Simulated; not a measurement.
## Effective band structure of Pb3HgF8 (Hg on 25 % of the Pb sites, one arrangement)

Wanted: the spectral function A(k,E) of Pb3HgF8 (Hg on 25 % of the Pb sites, one arrangement) along the parent's path. Spin–orbit coupling is left out of the bands unless a step names it.

Method: DFT, PBE, plane-wave PAW, default files, scalar-relativistic.

The structure was built from a prototype and need not be the compound's stable phase.

### 1. The starting structure

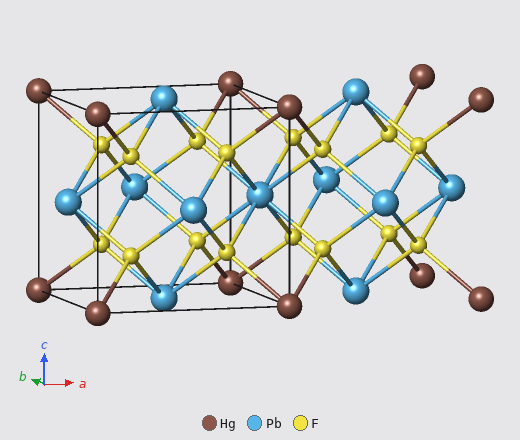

The cell as given, slightly off an axis (mercury brown, lead blue, fluorine yellow). 2×1×1 cells are drawn. Some periodic images of atoms are drawn too.

### 2. Relaxation

Atoms near a foreign or missing neighbour move off the ideal sites, so they are relaxed first.

Input file input.yaml:

```yaml
crystal:
  lattice:
    - [5.83049, 0.0, 0.0]
    - [0.0, 5.83049, 0.0]
    - [0.0, 0.0, 5.83049]
  atoms:
    - { symbol: Hg, position: [0.0, 0.0, 0.0] }
    - { symbol: Pb, position: [0.5, 0.5, 0.0] }
    - { symbol: Pb, position: [0.5, 0.0, 0.5] }
    - { symbol: Pb, position: [0.0, 0.5, 0.5] }
    - { symbol: F, position: [0.75, 0.75, 0.75] }
    - { symbol: F, position: [0.25, 0.25, 0.75] }
    - { symbol: F, position: [0.25, 0.75, 0.25] }
    - { symbol: F, position: [0.75, 0.25, 0.25] }
    - { symbol: F, position: [0.25, 0.25, 0.25] }
    - { symbol: F, position: [0.75, 0.75, 0.25] }
    - { symbol: F, position: [0.75, 0.25, 0.75] }
    - { symbol: F, position: [0.25, 0.75, 0.75] }
kpoints:
  mp_grid: { grid: [4, 4, 4] }
scf:
  occupations: { method: fermi_dirac, width: 0.02 }
  n_extra_bands: 11
hamiltonian:
  xc: pbe
  pseudopotentials: { kind: paw }
output:
  forces: true
relax:
  f_tol: 0.04
  max_steps: 40
```

On the command line:

```console
> dft run input.yaml --threads 4 --pin off --max-ram 12288MiB --backend cpu --events-out ev --progress --plain --runs-dir out
```

Numbers of over 12 decimals in the logs are rounded to 6 here.

What it wrote:

```text
scf.n_extra_bands = 11 over 59 filled bands (N_el = 118.0): the run solves 70 bands
Engine: dft, aarch64-unknown-linux-gnu
Pseudopotentials: kind: paw
Pseudopotential: Hg, paw, valence charge 20, recommended cutoff 420 eV (normal), Hg.paw
Pseudopotential: Pb, paw, valence charge 14, recommended cutoff 420 eV (normal), Pb.paw
Pseudopotential: F, paw, valence charge 7, recommended cutoff 420 eV (normal), F.paw
Functional definition: PBE
  parameter kappa = 0.804
  parameter beta = 0.066725
  exchange = pbe_x(kappa = kappa, mu = beta*pi^2/3)
  correlation = pbe_c(beta = beta)
Crystal: 12 atoms, lattice volume = 198.205 Å³
Basis set: ecut = 420 eV, 3887 PW (Γ), exchange–correlation on 80×80×80 points (8 copies of the dense FFT grid, shifted against one another)
Bands: 70, of which v1, the nominal top of the filled ones, is band 59 counted from 1 (58 counted from 0)
Symmetry: 48 space group operations
Space group: Pm-3m (ITA 221), of the structure as read, at distance tolerance 5.8e-5 Å
k-points: 10 of 64
Non-local potential: Hg, projectors of the file, l = 0: 3, l = 1: 2, l = 2: 2, l = 3: 1
Non-local potential: Pb, projectors of the file, l = 0: 2, l = 1: 2, l = 2: 2, l = 3: 2
Non-local potential: F, projectors of the file, l = 0: 2, l = 1: 2, l = 2: 1
PAW form: soft (Blöchl's): semilocal exchange-correlation on the pseudo side does not see the compensation charge
PAW one-centre angular grid: Hg, 590 points (default); XC on 64 Gauss nodes
PAW one-centre angular grid: Pb, 590 points (default); XC on 64 Gauss nodes
PAW one-centre angular grid: F, 110 points (default); XC on 64 Gauss nodes
Initial density: superposition of atomic densities (neutral atoms: chi_scale 0, normalization atom), corrected by the library's trained network
Initial wavefunctions: pseudopotential atomic-orbital guess
Functional: x = pbe(κ = 0.804, μ = 0.219515), c = pbe(β = 0.066725)
SCF iter   1: F=—  HF=-56002.762414 eV  |F-HF|=—  |Δ(HF+E_count)|=         —  Δρ=2.38e-3  dr2=4.27e-3  ethr=1.77e-3  ⟨swp⟩=6.0  Hψ=2552  notcnv=0  defer=2
preconditioner: auto → Resta (q_TF=auto, 2.502 Å⁻¹)  ε∞=4.3  [insulator: Δε(μ)=2.336 eV  Ē_g=15.322 eV  σ=0.020 eV  W_gap=1.00  n_scr=56 (ndim 8)  ℏωp=27.7 eV  f_vac=0.131  D(μ)=0.00/eV (n_scr^D=0)  ε∞_Penn≈4.3]
SCF iter   2: F=—  HF=-56002.765711 eV  |F-HF|=—  |Δ(HF+E_count)|=   3.30e-3  Δρ=1.26e-3  dr2=1.08e-3  ethr=3.62e-6  ⟨swp⟩=2.8  Hψ=1543  notcnv=0  defer=44
SCF iter   3: F=—  HF=-56002.766269 eV  |F-HF|=—  |Δ(HF+E_count)|=   5.58e-4  Δρ=4.65e-4  dr2=2.94e-4  ethr=9.16e-7  ⟨swp⟩=2.0  Hψ=1235  notcnv=0  defer=44
iter 4 did not close the SCF: its close was put off for the readings that it lacked (scf_convergence_deferred on its scf_iter line)
SCF iter   4: F=-56002.766337 eV  HF=-56002.766299 eV  |F-HF|=3.78e-5  |Δ(HF+E_count)|=   2.98e-5  Δρ=9.40e-5  dr2=2.85e-5  ethr=2.49e-7  ⟨swp⟩=2.0  Hψ=1055  notcnv=0  defer=44
iter 5 did not close the SCF: its close was put off for the readings that it lacked (scf_convergence_deferred on its scf_iter line)
SCF iter   5: F=-56002.766344 eV  HF=-56002.766337 eV  |F-HF|=6.57e-6  |Δ(HF+E_count)|=   3.81e-5  Δρ=3.59e-5  dr2=3.52e-6  ethr=2.41e-8  ⟨swp⟩=2.0  Hψ=965  notcnv=0  defer=44
SCF iter   6: F=-56002.766345 eV  HF=-56002.766344 eV  |F-HF|=2.59e-7  |Δ(HF+E_count)|=   7.30e-6  Δρ=9.63e-6  dr2=2.52e-7  ethr=2.98e-9  ⟨swp⟩=1.7  Hψ=2199  notcnv=0
SCF 1 converged in 6 iterations: F = -56002.766345 eV  dr2 = 2.52e-7
  greatest PAW one-centre occupation: 1.000 electrons in one spin orbital (limit 2), on the Hg atom at site 0 (counted from 0), in its partial waves of l = 0
relax step   1: F+E_penalty+E_count = -56002.76634474 eV  Δ(F+E_penalty+E_count) = +0.000e0 eV  max|allowed force component| = 2.766e-1 eV/Å  Δτ_max = 0.0000 Å  (6 SCF iters, dr2 threshold 4.00e-5 eV, accepted)
Initial density: handed on by an earlier stage of this run
Initial wavefunctions: those handed on with the density
iter 1 solved again at ethr=1.13e-4 eV; its pass at ethr=3.10e-3 eV (dr2=1.33e-1 eV) is discarded
SCF iter   1: F=—  HF=-56002.769104 eV  |F-HF|=—  |Δ(HF+E_count)|=         —  Δρ=1.40e-2  dr2=1.35e-1  ethr=1.13e-4  ⟨swp⟩=1.8  Hψ=2496  notcnv=0  defer=54
preconditioner: auto → Resta (q_TF=auto, 2.502 Å⁻¹)  ε∞=4.3  [insulator: Δε(μ)=3.709 eV  Ē_g=15.143 eV  σ=0.020 eV  W_gap=1.00  n_scr=56 (ndim 8)  ℏωp=27.7 eV  f_vac=0.131  D(μ)=0.00/eV (n_scr^D=0)  ε∞_Penn≈4.3]
SCF iter   2: F=—  HF=-56002.735724 eV  |F-HF|=—  |Δ(HF+E_count)|=   3.34e-2  Δρ=6.75e-3  dr2=2.84e-2  ethr=1.13e-4  ⟨swp⟩=2.5  Hψ=1071  notcnv=0  defer=54
SCF iter   3: F=—  HF=-56002.730245 eV  |F-HF|=—  |Δ(HF+E_count)|=   5.48e-3  Δρ=1.38e-3  dr2=1.34e-3  ethr=2.41e-5  ⟨swp⟩=2.8  Hψ=1253  notcnv=0  defer=54
SCF iter   4: F=—  HF=-56002.729189 eV  |F-HF|=—  |Δ(HF+E_count)|=   1.06e-3  Δρ=4.64e-4  dr2=1.53e-4  ethr=1.14e-6  ⟨swp⟩=2.0  Hψ=1205  notcnv=0  defer=54
SCF iter   5: F=—  HF=-56002.729188 eV  |F-HF|=—  |Δ(HF+E_count)|=   7.50e-7  Δρ=1.06e-4  dr2=1.26e-5  ethr=1.30e-7  ⟨swp⟩=2.0  Hψ=889  notcnv=0  defer=54
SCF iter   6: F=-56002.729189 eV  HF=-56002.729189 eV  |F-HF|=2.67e-7  |Δ(HF+E_count)|=   1.50e-7  Δρ=1.57e-5  dr2=8.36e-7  ethr=4.05e-9  ⟨swp⟩=4.6  Hψ=2255  notcnv=0
SCF 2 converged in 6 iterations: F = -56002.729189 eV  dr2 = 8.36e-7
  greatest PAW one-centre occupation: 1.000 electrons in one spin orbital (limit 2), on the Hg atom at site 0 (counted from 0), in its partial waves of l = 1
relax step   2: F+E_penalty+E_count = -56002.72918887 eV  Δ(F+E_penalty+E_count) = +3.716e-2 eV  max|allowed force component| = 3.526e-1 eV/Å  Δτ_max = 0.1391 Å  (6 SCF iters, dr2 threshold 4.78e-6 eV, rejected (line search))
SCF iter   1: F=—  HF=-56002.910169 eV  |F-HF|=—  |Δ(HF+E_count)|=         —  Δρ=7.44e-3  dr2=3.84e-2  ethr=2.99e-4  ⟨swp⟩=4.5  Hψ=1682  notcnv=0  defer=53
preconditioner: auto → Resta (q_TF=auto, 2.502 Å⁻¹)  ε∞=4.3  [insulator: Δε(μ)=3.028 eV  Ē_g=15.251 eV  σ=0.020 eV  W_gap=1.00  n_scr=56 (ndim 8)  ℏωp=27.7 eV  f_vac=0.134  D(μ)=0.00/eV (n_scr^D=0)  ε∞_Penn≈4.3]
SCF iter   2: F=—  HF=-56002.900687 eV  |F-HF|=—  |Δ(HF+E_count)|=   9.48e-3  Δρ=3.61e-3  dr2=7.46e-3  ethr=3.25e-5  ⟨swp⟩=2.4  Hψ=1063  notcnv=0  defer=53
SCF iter   3: F=—  HF=-56002.899480 eV  |F-HF|=—  |Δ(HF+E_count)|=   1.21e-3  Δρ=1.08e-3  dr2=9.58e-4  ethr=6.32e-6  ⟨swp⟩=2.1  Hψ=1242  notcnv=0  defer=53
SCF iter   4: F=—  HF=-56002.899296 eV  |F-HF|=—  |Δ(HF+E_count)|=   1.85e-4  Δρ=2.88e-4  dr2=3.58e-5  ethr=8.12e-7  ⟨swp⟩=2.0  Hψ=1189  notcnv=0  defer=53
SCF iter   5: F=—  HF=-56002.898980 eV  |F-HF|=—  |Δ(HF+E_count)|=   3.16e-4  Δρ=3.58e-5  dr2=1.61e-6  ethr=3.04e-8  ⟨swp⟩=2.1  Hψ=988  notcnv=0  defer=53
SCF iter   6: F=—  HF=-56002.898980 eV  |F-HF|=—  |Δ(HF+E_count)|=   4.22e-7  Δρ=8.07e-6  dr2=1.70e-7  ethr=1.36e-9  ⟨swp⟩=2.0  Hψ=1206  notcnv=0  defer=53
SCF iter   7: F=-56002.898981 eV  HF=-56002.898981 eV  |F-HF|=2.62e-8  |Δ(HF+E_count)|=   1.60e-7  Δρ=1.97e-6  dr2=1.63e-8  ethr=8.47e-11  ⟨swp⟩=4.3  Hψ=2225  notcnv=0
SCF 3 converged in 7 iterations: F = -56002.898981 eV  dr2 = 1.63e-8
relax step   3: F+E_penalty+E_count = -56002.89898066 eV  Δ(F+E_penalty+E_count) = -1.326e-1 eV  max|allowed force component| = 2.117e-3 eV/Å  Δτ_max = 0.0678 Å  (7 SCF iters, accepted)
SCF converged after 7 iterations
Free energy (F): -56002.898981 eV
Harris-Foulkes:  -56002.898981 eV  (|F-HF|=2.62e-8)
Internal energy: -56002.898981 eV  (E = F + TS)
E sigma→0 (E₀):  -56002.898981 eV
Fermi energy:    7.178023 eV
--- Per-component energies (eV) ---
  E_band       = -874.385568
  E_kinetic    = 3108.873752
  E_local      = -10971.716779  (includes V_loc(G=0)·N_el)
  E_nonlocal   = 1715.497300
  E_hartree    = 4349.462225
  E_xc         = -1522.451330
  E_vxc        = -1477.997716  (∫ρ·V_xc dr)
  E_paw        = -42751.102589  (= ΣΔE_a)
  E_vpaw       = -1947.977722  (= ΣTr[D̂ρ^β])
  E_aug_tail   = 0.017154  (compensation charges beyond the density's cutoff)
  E_ewald      = -9931.478714
  E_smearing   = -0.000000  (= −TS)
  E_closure    = -0.000000  (closes the sum)
  Σ components = -56002.898981   (vs F -56002.898981, Δ=0.00e0)
--- Forces (eV/Å), atoms counted from 1 ---
  atom   1  Hg     0.00000000    -0.00000000    -0.00000000
  atom   2  Pb     0.00000000     0.00000000     0.00000000
  atom   3  Pb     0.00000000    -0.00000000     0.00000000
  atom   4  Pb     0.00000000    -0.00000000    -0.00000000
  atom   5  F     -0.00211656    -0.00211656    -0.00211656
  atom   6  F      0.00211656     0.00211656    -0.00211656
  atom   7  F      0.00211656    -0.00211656     0.00211656
  atom   8  F     -0.00211656     0.00211656     0.00211656
  atom   9  F      0.00211656     0.00211656     0.00211656
  atom  10  F     -0.00211656    -0.00211656     0.00211656
  atom  11  F     -0.00211656     0.00211656    -0.00211656
  atom  12  F      0.00211656    -0.00211656    -0.00211656
  max |Σ_I F_I| component: 2.60e-18 eV/Å
--- Relaxed structure (3 steps of the walk, 2 accepted, 0 SCFs on fresh bases) ---
  F+E_penalty+E_count = -56002.89898066 eV   max|allowed force component| = 2.117e-3 eV/Å
  atoms:
    - { symbol: Hg, position: [-9.917539669203368e-19, -6.942277768442365e-19, -7.934031735362695e-19] }
    - { symbol: Pb, position: [0.5, 0.5, -7.934031735362697e-19] }
    - { symbol: Pb, position: [0.5, -6.942277768442359e-19, 0.5] }
    - { symbol: Pb, position: [-9.917539669203375e-19, 0.5, 0.5] }
    - { symbol: F, position: [0.756713, 0.756713, 0.756713] }
    - { symbol: F, position: [0.243287, 0.243287, 0.756713] }
    - { symbol: F, position: [0.243287, 0.756713, 0.243287] }
    - { symbol: F, position: [0.756713, 0.243287, 0.243287] }
    - { symbol: F, position: [0.243287, 0.243287, 0.243287] }
    - { symbol: F, position: [0.756713, 0.756713, 0.243287] }
    - { symbol: F, position: [0.756713, 0.243287, 0.756713] }
    - { symbol: F, position: [0.243287, 0.756713, 0.756713] }
```

It took 7.9 s on 4 threads of Arm Neoverse V1, shared host; peak memory 0.67 GiB.

The steps of the relaxation:

```csv
step,energy less that of the first step (eV),largest force component (eV/Å)
1,0.0000,0.2766
2,0.0372,0.3526
3,-0.1326,0.0021
```

Relaxation step 2 was tried and not accepted.

The run keeps the 48 symmetry operations that it works with, so distortions that break them were not tested.

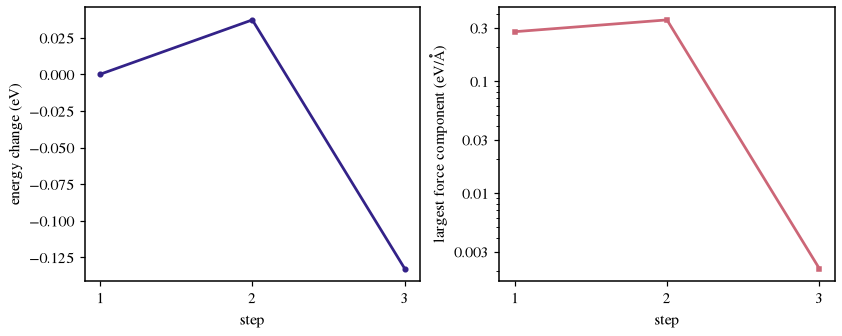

Energy and largest force along the relaxation.

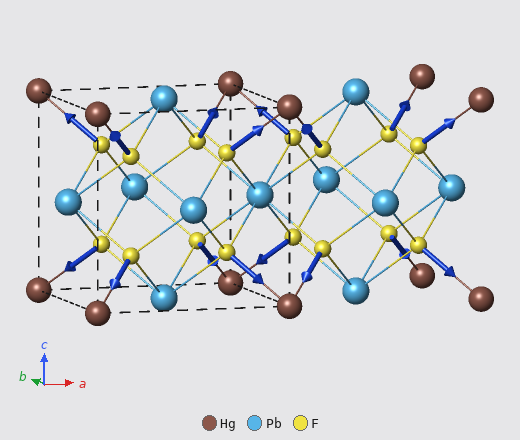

Displacements in the relaxation, exaggerated; the longest in the cell stands for 0.07 Å. 2×1×1 cells are drawn. Some periodic images of atoms are drawn too.

The atoms that moved most (Å):

```csv
atom,dx,dy,dz,length
F5,0.039,0.039,0.039,0.068
F12,-0.039,0.039,0.039,0.068
F11,0.039,-0.039,0.039,0.068
F10,0.039,0.039,-0.039,0.068
F6,-0.039,-0.039,0.039,0.068
F8,0.039,-0.039,-0.039,0.068
F7,-0.039,0.039,-0.039,0.068
F9,-0.039,-0.039,-0.039,0.068
```

Final coordinates:

```cif
data_structure
_symmetry_space_group_name_H-M 'P 1'
_symmetry_Int_Tables_number 1
_cell_length_a 5.8305
_cell_length_b 5.8305
_cell_length_c 5.8305
_cell_angle_alpha 90.000
_cell_angle_beta 90.000
_cell_angle_gamma 90.000
_cell_volume 198.21
loop_
_atom_site_label
_atom_site_type_symbol
_atom_site_fract_x
_atom_site_fract_y
_atom_site_fract_z
_atom_site_occupancy
Hg1 Hg 0.00000 0.00000 0.00000 1
Pb2 Pb 0.50000 0.50000 0.00000 1
Pb3 Pb 0.50000 0.00000 0.50000 1
Pb4 Pb 0.00000 0.50000 0.50000 1
F5 F 0.75671 0.75671 0.75671 1
F6 F 0.24329 0.24329 0.75671 1
F7 F 0.24329 0.75671 0.24329 1
F8 F 0.75671 0.24329 0.24329 1
F9 F 0.24329 0.24329 0.24329 1
F10 F 0.75671 0.75671 0.24329 1
F11 F 0.75671 0.24329 0.75671 1
F12 F 0.24329 0.75671 0.75671 1
```

This step gave:

```yaml
free_energy: -56002.8990 eV
fermi_energy: 7.178 eV
gap_by_band_count: 3.050 eV
symmetry_operations: 48
```

The relaxation ends 11 meV an atom lower, with a largest force component of 0.0021 eV/Å.

(Continued in part 2 of 3.)

[Logs are printed without paths, hosts, clocks, repeated set-up lines and the standing remarks that a program may print on its own settings, such as how far it seeks lower states.]

[Hosts, paths, dates, database ids (printed as entryN), source tags and the programs' standing remarks are cut or masked in the printed files.]

[Maps of the electrostatic potential energy from the program leave out the sawtooth potential of an applied field or a dipole correction, so their vacuum need not be flat; work functions include it.]
